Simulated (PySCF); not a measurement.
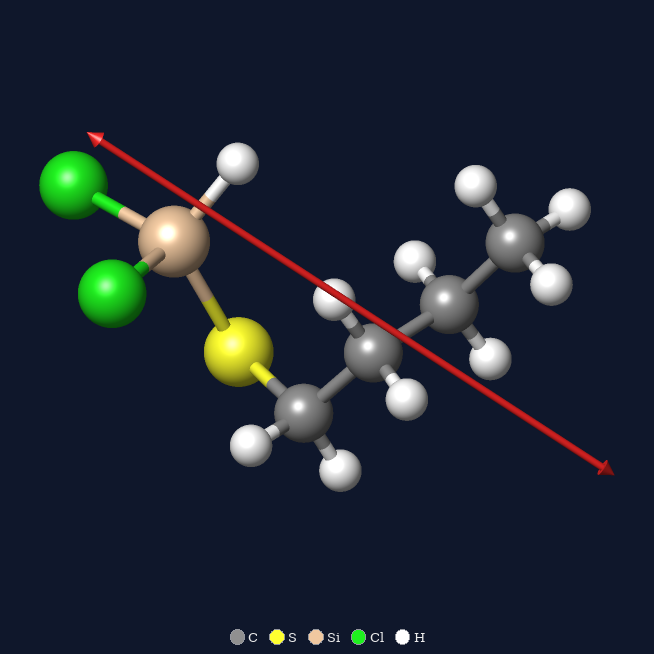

The double arrow shows the direction of the transition dipole to excited singlet state 5 (its length means nothing). The computed structure is the end point of a PBE0-D3(BJ)/def2-SVP optimisation. No frequency run is at hand to confirm it as a minimum. Method: TDDFT ωB97X-D/def2-SVPD, vertical, gas phase, core orbitals frozen in the response (PySCF 2.14.0).

Question. Give its energy, strength and character.

Answer. 7.42 eV (167 nm), oscillator strength 0.052, mainly HOMO−1 → LUMO (weight 0.57); transition dipole 1.36 D.

Timing: the TDDFT wB97X-D/def2-SVPD run behind this (18 atoms in its input) needed 1.9 min on one thread (processor not recorded).
